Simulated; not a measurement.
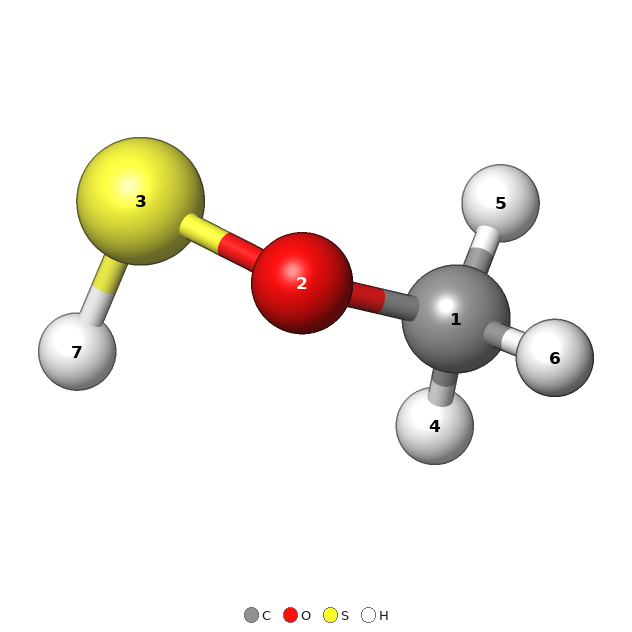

The computed structure is the end point of a PBE0-D4/def2-TZVP optimisation. No frequency run is at hand to confirm it as a minimum.

Give these bond angles: O2–C1–H4, O2–C1–H5, O2–C1–H6, H4–C1–H5, H4–C1–H6, H5–C1–H6, C1–O2–S3, O2–S3–H7.

```tsv
angle	degrees
O2–C1–H4	111.0
O2–C1–H5	111.2
O2–C1–H6	106.2
H4–C1–H5	109.1
H4–C1–H6	109.4
H5–C1–H6	109.9
C1–O2–S3	114.6
O2–S3–H7	98.8
```

Timing: the PBE0-D4/def2-TZVP relaxation behind this (7 atoms in its input) needed 14 s (wall time) on 2 threads of Arm Neoverse V1. The host was shared, and the program was a development build.
